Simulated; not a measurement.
# CaZrN: from a guess to a relaxed structure, part 2 of 2

The task: take a trial cell of CaZrN to zero force and stress.

DFT PBE, scalar-relativistic, plane waves, PAW. Earlier steps stand in the parts before.

## Step 4: Coarse relaxation, continued

The end of the coarse run is made exact in the group found at a tolerance of 0.06 Å and reduced to its primitive cell.

The input, input.yaml:

```yaml
crystal:
  lattice:
    - [3.1298542383, 0.0, 0.0]
    - [0.0, 3.1298542383, 0.0]
    - [0.0, 0.0, 7.4227698813]
  atoms:
    - { symbol: Ca, position: [0.5, 0.5, 0.0] }
    - { symbol: Zr, position: [0.5, 0.5, 0.5] }
    - { symbol: "N", position: [0.0, 0.0, 0.5] }
basis:
  ecutwfc: 420
kpoints:
  mp_grid: { grid: [6, 6, 4] }
hamiltonian:
  xc: pbe
scf:
  occupations: { method: gaussian, width: 0.1 }
  lower_state_search: "off"
output:
  forces: true
  stress: true
  eigenvalues: true
relax:
  adjacent_minimum: "off"
  f_tol: 0.04
  max_steps: 70
  cell: { stress_tol: 0.4 }
```

Command:

```
dft run input.yaml --threads 1 --pin off --max-ram 2560MiB --backend cpu --events-out ev --progress --plain --runs-dir out
```

What it wrote, shortened:

```text
[...]
relax step   3: F+E_penalty+E_count = -6385.75035736 eV  Δ(F+E_penalty+E_count) = +7.312e-5 eV  max|allowed force component| = 1.144e-28 eV/Å  Δτ_max = 0.0000 Å  P = -0.126 GPa  Ω = 72.608 Å³  stress off target by 1.60e-1 GPa  SCF on the basis re-selected at this cell (its energy is not [...]
SCF converged after 4 iterations
Free energy (F): -6385.750357 eV
[...]
E sigma→0 (E₀):  -6385.742979 eV
Entropy (-TS):   -0.014756 eV (-4.919 meV/atom)
Fermi energy:    8.243321 eV
[...]
--- Forces (eV/Å), atoms counted from 1 ---
  atom   1  Ca    -0.00000000     0.00000000     0.00000000
  atom   2  Zr    -0.00000000    -0.00000000     0.00000000
  atom   3  N     -0.00000000    -0.00000000     0.00000000
[...]
--- Stress (GPa, compression-positive) ---
       -0.108437       0.000000      -0.000000
        0.000000      -0.108437      -0.000000
       -0.000000      -0.000000      -0.160271
  P = ⅓ Tr σ = -0.1257 GPa (-1.257 kbar)
--- Band table (eV; the first three rows and the last of 30) ---
  k-point 0: bands = ["-41.1042", "-33.6565", "-19.2920", "-18.7918", "-18.7918", "-14.6844", "-14.3836", "-14.3836", "-6.3915", "4.6340", "4.7401", "6.6567", "6.6567", "6.6665", "7.6496", "9.0766", "9.5381", "10.7500"]
[...]
--- Relaxed structure (2 steps of the walk, 2 accepted, 1 SCFs on fresh bases) ---
  F+E_penalty+E_count = -6385.75035736 eV   max|allowed force component| = 1.144e-28 eV/Å   (the final SCF, on the basis selected at the relaxed cell)
  cell:  # Å, volume = 72.6083 Å³
    - [3.1352495951360675, -7.220986423314016e-35, 0.0]
    - [-7.220986423314016e-35, 3.1352495951360675, 0.0]
    - [0.0, 0.0, 7.386557458623122]
  atoms:
    - { symbol: Ca, position: [0.4999999999999999, 0.4999999999999999, 0.0] }
    - { symbol: Zr, position: [0.4999999999999999, 0.4999999999999999, 0.49999999999999994] }
    - { symbol: N, position: [-2.9485124910698637e-35, 1.2819619526390711e-36, 0.49999999999999994] }
```

It took 4.7 s on 1 thread of Intel Xeon 6975P-C (Granite Rapids), shared host; peak memory 0.43 GiB.

## Step 5: Spin check on a coarse mesh

The input, input.yaml:

```yaml
crystal:
  lattice:
    - [3.1352495951, 0.0, 0.0]
    - [0.0, 3.1352495951, 0.0]
    - [0.0, 0.0, 7.3865574586]
  atoms:
    - { symbol: Ca, position: [0.5, 0.5, 0.0] }
    - { symbol: Zr, position: [0.5, 0.5, 0.5], spin: 1.0 }
    - { symbol: "N", position: [0.0, 0.0, 0.5] }
basis:
  ecutwfc: 420
kpoints:
  mp_grid: { grid: [6, 6, 4] }
hamiltonian:
  xc: pbe
scf:
  occupations: { method: gaussian, width: 0.1 }
  lower_state_search: "off"
output:
  forces: true
  stress: true
  eigenvalues: true
  populations: true
magnetization:
  spin_polarized: true
```

Command:

```
dft run input.yaml --threads 1 --pin off --max-ram 2560MiB --backend cpu --events-out ev --progress --plain --runs-dir out
```

What it wrote, shortened:

```text
[...]
SCF converged after 18 iterations
Magnetization: -0.0000 μB (13.5000 up, 13.5000 down)
Absolute magnetization: 0.0000 μB (∫|ρ↑−ρ↓|, with the PAW one-centre terms)
Spin contamination: 0.0000 ħ² per cell (⟨S²⟩ above its minimum at these occupations)
Per-site moments (μB) at R_I (Å): [(9.384131261826894e-7, 1.29329045797875), (-2.9772790895352377e-6, 0.9144944528806297), (4.987401564348475e-7, 0.9144944528806297)]
Free energy (F): -6385.750357 eV
[...]
E sigma→0 (E₀):  -6385.742980 eV
Entropy (-TS):   -0.014756 eV (-4.919 meV/atom)
Fermi energy:    8.243317 eV
[...]
--- Forces (eV/Å), atoms counted from 1 ---
  atom   1  Ca     0.00000000    -0.00000000     0.00000000
  atom   2  Zr     0.00000000    -0.00000000     0.00000000
  atom   3  N     -0.00000000    -0.00000000     0.00000000
[...]
--- Stress (GPa, compression-positive) ---
       -0.108484       0.000000       0.000000
        0.000000      -0.108484       0.000000
        0.000000       0.000000      -0.160219
  P = ⅓ Tr σ = -0.1257 GPa (-1.257 kbar)
--- Band table (eV; the first three rows and the last of 60) ---
  k-point 0 ↑: bands = ["-41.1042", "-33.6565", "-19.2920", "-18.7918", "-18.7918", "-14.6844", "-14.3836", "-14.3836", "-6.3915", "4.6340", "4.7401", "6.6567", "6.6567", "6.6665", "7.6496", "9.0766", "9.5381", "10.7500"]
[...]
--- Löwdin populations: 3 sites ---
  site symbol       q [e]    m [muB]
     0     Ca      9.1011     0.0000
     1     Zr     11.4749    -0.0000
     2      N      5.7747     0.0000
  spilling = 0.024049 (of n_electrons = 27.000000)
```

It took 4.9 s on 1 thread of Intel Xeon 6975P-C (Granite Rapids), shared host; peak memory 0.44 GiB.

Site by site:

```
atom  Löwdin electrons
 Ca1              9.10
 Zr2             11.47
  N3              5.77
```

The Löwdin counts miss 0.65 of the 27 electrons, which the atomic orbitals do not span, so they are no charges.

The same cell is solved with trial moments on Zr. The largest site moment that stays is 0.00 μB and the cell's total 0.00 μB. The workflow keeps spin only above 0.25 μB on a site, so the next run goes without spin.

## Step 6: Relaxation on the finer mesh

The end of the coarse run is made exact in the group found at a tolerance of 0.06 Å and reduced to its primitive cell.

The input, input.yaml:

```yaml
crystal:
  lattice:
    - [3.1352495951, 0.0, 0.0]
    - [0.0, 3.1352495951, 0.0]
    - [0.0, 0.0, 7.3865574586]
  atoms:
    - { symbol: Ca, position: [0.5, 0.5, 0.0] }
    - { symbol: Zr, position: [0.5, 0.5, 0.5] }
    - { symbol: "N", position: [0.0, 0.0, 0.5] }
basis:
  ecutwfc: 420
kpoints:
  mp_grid: { grid: [14, 14, 6] }
hamiltonian:
  xc: pbe
scf:
  occupations: { method: gaussian, width: 0.1 }
output:
  forces: true
  stress: true
  eigenvalues: true
  write_density: true
  write_potential: true
  elf: true
  volumetric_format: npy
relax:
  adjacent_minimum: "off"
  f_tol: 0.01
  max_steps: 80
  cell: { stress_tol: 0.05 }
```

Command:

```
dft run input.yaml --threads 1 --pin off --max-ram 2560MiB --backend cpu --events-out ev --progress --plain --runs-dir out
```

What it wrote, shortened:

```text
Warning: RAYON_NUM_THREADS=1 ignored (pool sized by the plan → 1); use --threads N
[...]
[... 5 set-up lines as earlier in the session ...]
[...]
Crystal: 3 atoms, lattice volume = 72.608 Å³
Basis set: ecut = 420 eV, 1417 PW (Γ), exchange–correlation on 48×48×100 points (8 copies of the dense FFT grid, shifted against one another)
Bands: 18, of which v1, the nominal top of the filled ones, is band 14 counted from 1 (13 counted from 0)
[... 1 set-up line as earlier in the session ...]
Space group: P4/mmm (ITA 123), of the structure as read, at distance tolerance 4.2e-5 Å
k-points: 144 of 1176
[...]
       -0.021854       0.000000       0.000000
        0.000000      -0.021854       0.000000
        0.000000       0.000000      -0.015913
  P = ⅓ Tr σ = -0.0199 GPa (-0.199 kbar)
--- Band table (eV; the first three rows and the last of 144) ---
  k-point 0: bands = ["-41.0075", "-33.5635", "-19.1661", "-18.7116", "-18.7116", "-14.5764", "-14.2975", "-14.2975", "-6.3265", "4.7297", "4.8307", "6.7122", "6.7122", "6.7409", "7.7728", "9.1632", "9.7176", "10.8407"]
[...]
--- Relaxed structure (3 steps of the walk, 3 accepted, 1 SCFs on fresh bases) ---
  F+E_penalty+E_count = -6385.76715469 eV   max|allowed force component| = 1.252e-28 eV/Å   (the final SCF, on the basis selected at the relaxed cell)
  cell:  # Å, volume = 71.8835 Å³
    - [3.136007564372959, 0.0, 0.0]
    - [0.0, 3.136007564372959, 0.0]
    - [0.0, 0.0, 7.309287159371939]
  atoms:
    - { symbol: Ca, position: [0.5000000000000001, 0.5000000000000001, 0.0] }
    - { symbol: Zr, position: [0.5000000000000001, 0.5000000000000001, 0.5000000000000001] }
    - { symbol: N, position: [1.1359395484716528e-35, -1.2794434224472366e-36, 0.5000000000000001] }
```

Run time: 24 s. Hardware: 1 thread of Intel Xeon 6975P-C (Granite Rapids), shared host; peak memory 0.53 GiB.

The steps of the relaxation:

```csv
step,E - E(step 1) (eV/cell),largest force component (eV/Å),pressure (GPa),volume (Å³)
1,0.0000,0.0000,-0.15,72.61
2,-0.0012,0.0000,-0.04,72.17
3,-0.0016,0.0000,-0.01,71.88
4,-0.0011,0.0000,-0.02,71.88
```

Step 1 is the start. Step 4 repeats the geometry before it on a plane-wave basis chosen anew for that cell, so its energy need not be comparable with the rows above.

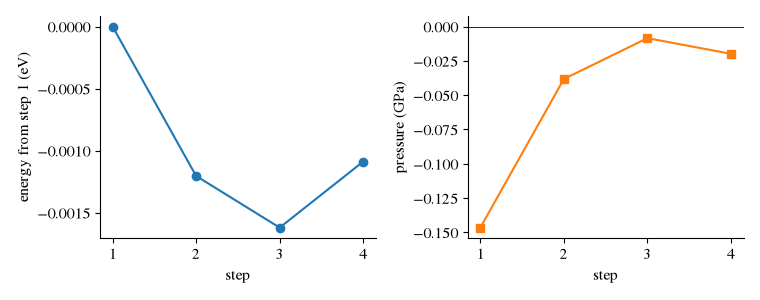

Energy and pressure along the relaxation.

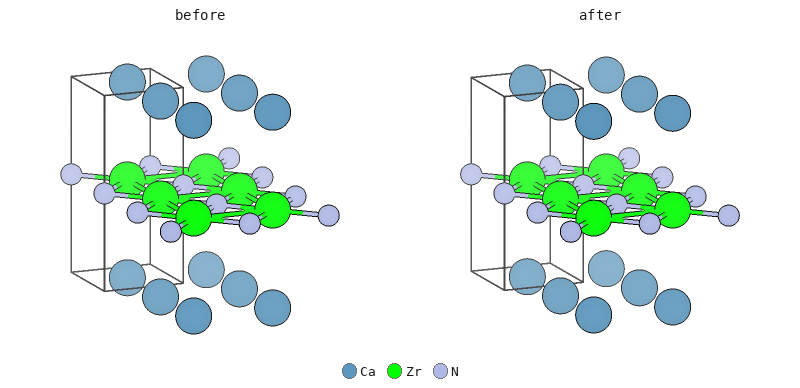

Before and after, at one scale. The change is too small to see at this scale.

|  | before | after | change |
| --- | --- | --- | --- |
| a (Å) | 3.135 | 3.136 | 0.0 % |
| b (Å) | 3.135 | 3.136 | 0.0 % |
| c (Å) | 7.387 | 7.309 | -1.0 % |
| volume (Å³/atom) | 24.20 | 23.96 | -1.0 % |
| shortest distance (Å) | 2.217 | 2.217 | 0.0 % |
| space group (0.01 Å) | P4/mmm | P4/mmm | same |

The run keeps the 16 symmetry operations of the start, so it could not have lowered the symmetry.

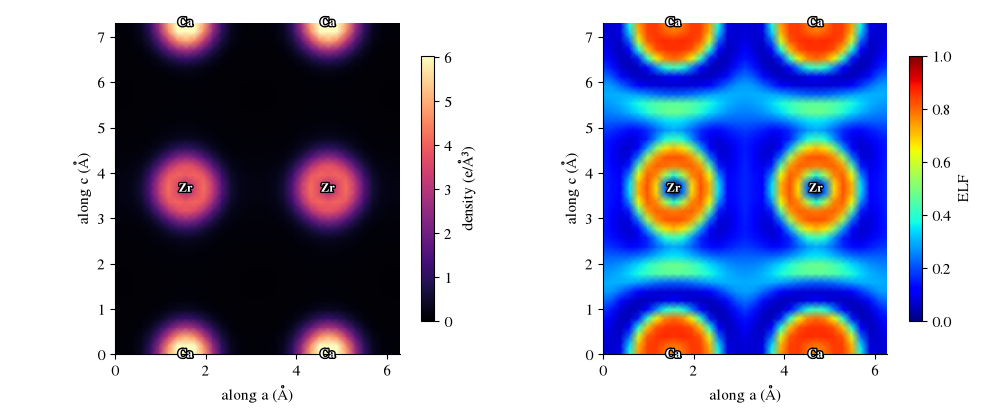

Density (left) and ELF (right) in a lattice plane of the grid's cell (edges 3.14 and 7.31 Å, at 0.500 of the third edge), which holds Ca and Zr. Only atoms in the plane are labelled; the density scale stops at 6.03 e/Å³. Both are smooth fields of the valence electrons: close to the nuclei they are not physical.

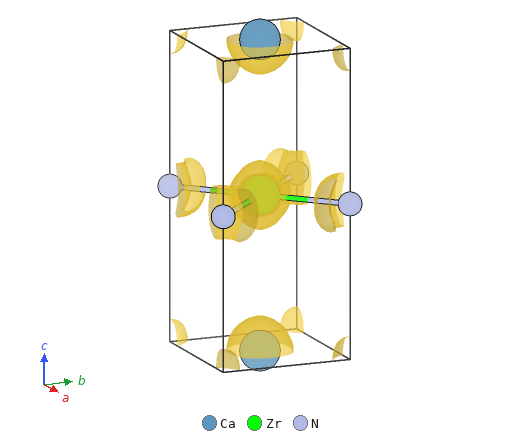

Surface of ELF = 0.78, drawn in one cell.

The highest ELF values outside the cores: 0.86 between the atoms, 2.2 Å from Ca; 0.84 beside N, off the lines to its neighbours, 0.6 Å from N; 0.48 beside Zr, off the lines to its neighbours, 1.7 Å from Zr.

## Step 7: Changed: mp_grid.grid [18, 18, 8], dispersion d4, scf.algorithm density_mixing

The input, input.yaml:

```yaml
crystal:
  lattice:
    - [3.1360075644, 0.0, 0.0]
    - [0.0, 3.1360075644, 0.0]
    - [0.0, 0.0, 7.3092871594]
  atoms:
    - { symbol: Ca, position: [0.5, 0.5, 0.0] }
    - { symbol: Zr, position: [0.5, 0.5, 0.5] }
    - { symbol: "N", position: [0.0, 0.0, 0.5] }
basis:
  ecutwfc: 420
kpoints:
  mp_grid: { grid: [18, 18, 8] }
hamiltonian:
  xc: pbe
  dispersion: d4
scf:
  occupations: { method: gaussian, width: 0.1 }
  algorithm: density_mixing
output:
  forces: true
  eigenvalues: true
  stress: true
```

Command:

```
dft run input.yaml --threads 1 --pin off --max-ram 2560MiB --backend cpu --events-out ev --progress --plain --runs-dir out
```

What it wrote, shortened:

```text
Warning: RAYON_NUM_THREADS=1 ignored (pool sized by the plan → 1); use --threads N
[...]
[... 5 set-up lines as earlier in the session ...]
[...]
Crystal: 3 atoms, lattice volume = 71.884 Å³
Basis set: ecut = 420 eV, 1409 PW (Γ), exchange–correlation on 48×48×100 points (8 copies of the dense FFT grid, shifted against one another)
Bands: 18, of which v1, the nominal top of the filled ones, is band 14 counted from 1 (13 counted from 0)
[... 2 set-up lines as earlier in the session ...]
k-points: 275 of 2592
[...]
SCF converged after 9 iterations
Free energy (F): -6386.324461 eV
[...]
E sigma→0 (E₀):  -6386.318848 eV
Entropy (-TS):   -0.011227 eV (-3.742 meV/atom)
Fermi energy:    8.329655 eV
[...]
--- Forces (eV/Å), atoms counted from 1 ---
  atom   1  Ca     0.00000000     0.00000000     0.00000000
  atom   2  Zr     0.00000000     0.00000000     0.00000000
  atom   3  N     -0.00000000    -0.00000000     0.00000000
[...]
--- Stress (GPa, compression-positive) ---
       -1.454940       0.000000       0.000000
        0.000000      -1.454940       0.000000
        0.000000       0.000000      -1.352128
  P = ⅓ Tr σ = -1.4207 GPa (-14.207 kbar)
--- Band table (eV; the first three rows and the last of 275) ---
  k-point 0: bands = ["-41.0153", "-33.5599", "-19.1694", "-18.7215", "-18.7215", "-14.5727", "-14.2939", "-14.2939", "-6.3377", "4.7325", "4.8258", "6.6999", "6.6999", "6.7303", "7.7746", "9.1671", "9.7172", "10.8361"]
[...]
```

It took 14 s on 1 thread of Intel Xeon 6975P-C (Granite Rapids), shared host; peak memory 0.61 GiB.

```
    run     ending                                     energy change  pressure (GPa)  gap (eV)  force (eV/Å)  cycles  time
 step 6  converged                                                 0             0.0      0.00          0.00       -  24 s
variant  converged  -185.8 meV/atom (offset of the dispersion model)            -1.4      0.00          0.00       9  14 s
```

Changing the k-point mesh, dispersion term and solver moves the energy by -185.8 meV/atom, and the pressure goes from 0.0 to -1.4 GPa.

## Step 8: Results

What follows sums up all 2 parts. Changes of volume or cell count from the first structure of part 1.

```
                                                              quantity                                                                      value
                                symmetry at the end (tolerance 0.05 Å)                                               space group P4/mmm (No. 123)
                                                     conventional cell  a = 3.136 Å, b = 3.136 Å, c = 7.309 Å, α = 90.00°, β = 90.00°, γ = 90.00°
                                                                volume                                                              23.96 Å³/atom
energy over the elements (uncorrected; H, N, O, F and Cl as molecules)                                                              -0.35 eV/atom
                                                       gap on the mesh                                                               none (metal)
```

The space group P4/mmm (No. 123) is kept, and the volume per atom grows by 23.0 % from the first guess. A negative formation energy is needed for stability but isn't enough; other structures and compounds were not set against it here. No finished test with a distortion of lower symmetry is shown, so the end may be a saddle point. A spin-polarised run here lost its starting moments, which speaks against magnetism, though one start doesn't rule it out. Other magnetic orders were not searched.
